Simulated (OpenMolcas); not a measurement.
Excited-state calculation, with input and output: BCl (part 1 of 2)

System: BCl.
Method: MC-PDFT (ftLSDA)/6-31G* (OpenMolcas 26.06).

The geometry comes from this level: PBE0-D4/def2-TZVP.

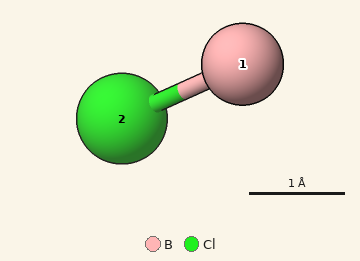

**Figure 1.** The input geometry (ball-and-stick view, seen at an oblique angle; atoms are numbered from 1 in the order of the input).

The input
```
&GATEWAY
 Coord
 2
 angstrom
 B        0.000000       0.000000      -0.069660
 Cl       0.000000       0.000000       1.648190
 Basis=6-31G*
 Group=NoSym
 RICD

&SEWARD

&RASSCF
 FileOrb=$CurrDir/step2.RasOrb
 Spin=1
 Nactel=10 0 0
 Inactive=6
 Ras2=8
 CIRoot=2 2 1
 OrbListing=NoCore
 OrbAppear=Compact

&MCPDFT
 KSDFT=FT:LSDA
 Lambda=0.25
```

Hardware: 1 thread of Intel Xeon @ 2.50GHz (Skylake/Cascade Lake), 12 GiB of memory available, shared host.

Run as:
```bash
export MOLCAS_MEM=1860
pymolcas step10.input > step10.log
```

The program's output
```
--- Start Module: gateway ---

                                              &GATEWAY

                       available to each process: 1.9 GB of memory, 1 thread

++    Symmetry information:
      ---------------------

                    Character Table for C1

                             E
                    a        1  x, y, xy, Rz, z, xz, Ry, yz, Rx, I
--

++    Basis set information:
      ----------------------

      Basis set label: B.6-31G**....

      Electronic valence basis set:
      ------------------
      Associated Effective Charge   5.000000 au
      Associated Actual Charge      5.000000 au
      Nuclear Model: Point charge

      Shell  nPrim  nBasis  Cartesian Spherical Contaminant
         s      10       3        X
         p       4       2        X
         d       1       1        X

      Basis set label: CL.6-31G**....

      Electronic valence basis set:
      ------------------
      Associated Effective Charge  17.000000 au
      Associated Actual Charge     17.000000 au
      Nuclear Model: Point charge

      Shell  nPrim  nBasis  Cartesian Spherical Contaminant
         s      16       4        X
         p      10       3        X
         d       1       1        X
--

++    Molecular structure info:
      -------------------------

                    ************************************************
                    **** Cartesian Coordinates / bohr, angstrom ****
                    ************************************************

     Center  Label                x              y              z                     x              y              z
        1      B1               0.000000       0.000000      -0.131638              0.000000       0.000000      -0.069660
        2      CL2              0.000000       0.000000       3.114628              0.000000       0.000000       1.648190
--

            Nuclear Potential Energy             26.18392927 au

--- Stop Module: gateway /rc=_RC_ALL_IS_WELL_ ---
--- Module gateway spent 1 second ---

--- Start Module: seward ---

                                              &SEWARD

                       available to each process: 1.9 GB of memory, 1 thread

               SEWARD will generate:
                  Multipole Moment integrals up to order  2
                  Kinetic Energy integrals
                  Nuclear Attraction integrals (point charge)
                  One-Electron Hamiltonian integrals
                  Velocity integrals
                  Orbital angular momentum around (  0.0000   0.0000   2.3373 )
                  Velocity quadrupole around (  0.0000   0.0000   2.3373 )
                  RI decomposed two-electron repulsion integrals stored Cholesky style
                   - acCD auxiliary basis
                   - CD Threshold:   1.00E-04

                   Integrals are discarded if absolute value <: 1.00E-14
                   Integral cutoff threshold is set to       <: 1.00E-16

            Nuclear Potential Energy             26.18392927 au

      Basis set specifications :
      Symmetry species         a
      Basis functions           34

--- Stop Module: seward /rc=_RC_ALL_IS_WELL_ ---
--- Module seward spent 1 second ---

--- Start Module: rasscf ---

                                              &RASSCF

                       available to each process: 1.9 GB of memory, 1 thread

      Header of the ONEINT file:
      --------------------------

      OrdInt status: non-squared

      Cartesian coordinates in angstrom:
      -----------------------------------------------------
      No.  Label        X            Y            Z
      -----------------------------------------------------
       1   B1         0.00000000   0.00000000  -0.06966000
       2   CL2        0.00000000   0.00000000   1.64819000
      -----------------------------------------------------
      Nuclear repulsion energy =   26.18392927

++    Wave function specifications:
      -----------------------------

      Number of closed shell electrons          12
      Number of electrons in active shells      10
      Max number of holes in RAS1 space          0
      Max nr of electrons in RAS3 space          0
      Number of inactive orbitals                6
      Number of active orbitals                  8
      Number of secondary orbitals              20
      Spin quantum number                      0.0
      State symmetry                             1
--

++    Orbital specifications:
      -----------------------

      Symmetry species                           1
                                                 a
      Frozen orbitals                            0
      Inactive orbitals                          6
      Active orbitals                            8
      RAS1 orbitals                              0
      RAS2 orbitals                              8
      RAS3 orbitals                              0
      Secondary orbitals                        20
      Deleted orbitals                           0
      Number of basis functions                 34
--

++    CI expansion specifications:
      ----------------------------

      Number of CSFs                          1176
      Number of spin combinations             1596
      Number of determinants                  3136
      Number of root(s) required                 2
      Root chosen for geometry opt.              2
      CI roots used                              1     2
      weights                                0.500 0.500
      highest root included in the CI            2
      max. size of the explicit Hamiltonian    200
--

++    Optimization specifications:
      ----------------------------

      RASSCF algorithm: LK RI/DF
      Maximum number of macro iterations       200
      Maximum number of SX iterations          100
      Threshold for RASSCF energy            1.000E-08
      Threshold for max MO rotation          1.000E-01
      Threshold for max BLB element          1.000E-04
      Level shift parameter                  5.000E-01
      Make Quasi-Newton update
--

      The MO-coefficients are taken from the file:
      step2.RasOrb
      Title: RASSCF average (pseudo-natural) orbitals

      Total molecular charge    0.00

      ************************************************************************************************************************
      *                                            Wave function control section                                             *
      ************************************************************************************************************************

                                         RASSCF iterations: Energy and convergence statistics
                                         ----------------------------------------------------

          iter iter root      energy       change     param      element    value   shift minimum  type update hh:mm:ss
 Nr of preliminary CI iterations:   4
        1   1    4    0  -484.07026039    0.00E+00   7.77E-04    9  23 1 -8.56E-05   0.00   0.00    SX    NO    0:00:00
        2   1    4    0  -484.07026044   -5.96E-08* -1.60E-04    8  27 1  1.64E-05   0.00   0.00    SX    NO    0:00:00
        3   1    3    0  -484.07026045   -3.10E-09   3.46E-05    9  30 1 -4.85E-06   0.00   0.00    SX    NO    0:00:00
        4   6    4    0  -484.07026661   -6.16E-06* -6.70E-04    9  23 1  7.80E-05   0.00   0.00    SX    NO    0:00:00
        5   1    4    0  -484.07026665   -4.02E-08*  1.73E-04    8  27 1 -1.62E-05   0.00   1.18    QN   YES    0:00:00
        6   3    3    0  -484.07026665   -5.03E-09   2.43E-04   10  24 1 -5.60E-06   0.00   1.06    QN   YES    0:00:00
      Convergence after  6 iterations
        7   3    3    0  -484.07026665   -4.26E-10   2.43E-04    8  27 1  1.03E-05   0.00   1.06    QN   YES    0:00:00

      ************************************************************************************************************************
                                                      Wave function printout:
                       occupation of active orbitals, and spin coupling of open shells (u,d: Spin up or down)
      ************************************************************************************************************************

      Note: transformation to natural orbitals
      has been made, which may change the order of the CSFs.

      printout of CI-coefficients larger than  0.05 for root  1
      energy=    -484.159731
      conf/sym  11111111     Coeff  Weight
             1  22222000  -0.96553 0.93224
             3  22220200   0.10626 0.01129
             6  22220020   0.10969 0.01203
            52  2u22d200   0.07245 0.00525
            57  2u22d020   0.07746 0.00600

      printout of CI-coefficients larger than  0.05 for root  2
      energy=    -483.980802
      conf/sym  11111111     Coeff  Weight
             4  2222u0d0   0.97325 0.94722
             9  222200ud  -0.08199 0.00672
            56  2u2202d0   0.05945 0.00353
            63  2u22d0ud  -0.10266 0.01054
            65  2u22u0dd   0.05557 0.00309
           134  2u2d2020   0.05248 0.00275
           248  2022u0d2  -0.05861 0.00343

      Natural orbitals and occupation numbers for root  1
      sym 1:   1.999181   1.980147   1.983711   1.985103   1.917771   0.053564   0.055642   0.024881

      Natural orbitals and occupation numbers for root  2
      sym 1:   1.998574   1.955763   1.984095   1.990357   1.001971   0.027531   1.007028   0.034681

      ************************************************************************************************************************
      *                                                    Final results                                                     *
      ************************************************************************************************************************

++    Final optimization conditions:
      ------------------------------

      Average CI energy                            -484.07026665
      RASSCF energy for state  2                   -483.98080244
      Super-CI energy                                -0.00000000
      RASSCF energy change                            0.00000000
      Max change in MO coefficients              -2.676E-04
      Max non-diagonal density matrix element     2.433E-04
      Maximum BLB matrix element                  1.026E-05
      (orbital pair   8,  27 in symmetry   1)
      Norm of electronic gradient            7.824E-02
--

      Final state energy(ies):
      ------------------------

::    RASSCF root number  1 Total energy:   -484.15973086
::    RASSCF root number  2 Total energy:   -483.98080244

++    Molecular orbitals:
      -------------------

      Pseudonatural active orbitals and approximate occupation numbers

      MOLECULAR ORBITALS FOR SYMMETRY SPECIES 1: a

      INDEX  ENERGY  OCCUPATION COEFFICIENTS ...
          1 -104.8779    2.0000
                16 CL2    1s     ( 0.9962)
          2  -10.6114    2.0000
                16 CL2    1s     (-0.2875)  17 CL2    2s     ( 1.0341)
          3   -8.0783    2.0000
                23 CL2    2py    ( 0.9899)
          4   -8.0779    2.0000
                20 CL2    2px    ( 0.9901)
          5   -8.0766    2.0000
                26 CL2    2pz    ( 0.9917)
          6   -7.6692    2.0000
                 1 B1     1s     ( 0.9986)
          7   -1.1407    1.9988
                17 CL2    2s     (-0.3622)  18 CL2    3s     ( 0.7377)  19 CL2    *s     ( 0.3367)
          8   -0.6621    1.9625
                 1 B1     1s     ( 0.1428)   2 B1     2s     (-0.2818)   3 B1     *s     (-0.2802)   8 B1     2pz    (-0.1621)
                18 CL2    3s     ( 0.1049)  19 CL2    *s     ( 0.1553)  26 CL2    2pz    (-0.2230)  27 CL2    3pz    ( 0.5474)
                28 CL2    *pz    ( 0.1663)
          9   -0.5170    1.9838
                 6 B1     2py    ( 0.1347)  23 CL2    2py    (-0.2745)  24 CL2    3py    ( 0.6998)  25 CL2    *py    ( 0.3610)

         10   -0.5206    1.9877
                 4 B1     2px    ( 0.1381)  20 CL2    2px    (-0.2746)  21 CL2    3px    ( 0.7022)  22 CL2    *px    ( 0.3585)

         11   -0.2819    1.4619
                 1 B1     1s     (-0.1569)   2 B1     2s     ( 0.2426)   3 B1     *s     ( 0.6287)   8 B1     2pz    (-0.3481)
                 9 B1     *pz    (-0.1890)  26 CL2    2pz    (-0.1368)  27 CL2    3pz    ( 0.3608)  28 CL2    *pz    ( 0.1746)
```

Run time: the OpenMolcas run behind this (2 atoms in its input) took 6.6 s of wall time on one thread of Intel Xeon Platinum 8259CL (Skylake/Cascade Lake). The machine was shared with other jobs.
